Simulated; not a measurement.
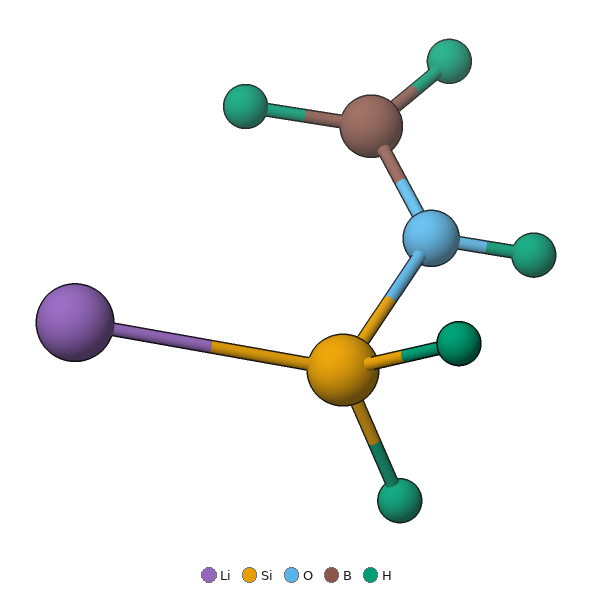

State: charge +1, singlet. The geometry was computed by an optimisation with PBE0-D4/def2-TZVP. No frequency run is at hand to confirm it as a minimum. Level of theory: RKS PBE-D4/def2-TZVPP.

Estimate the dispersion correction.

Answer. −12.4 kJ/mol.

Time and hardware: the PBE-D4/def2-TZVPP run behind this (9 atoms in its input) took 1.8 s of wall time on 2 threads of Arm Neoverse V2. The host was shared, so the time is rough. The program was a development build.
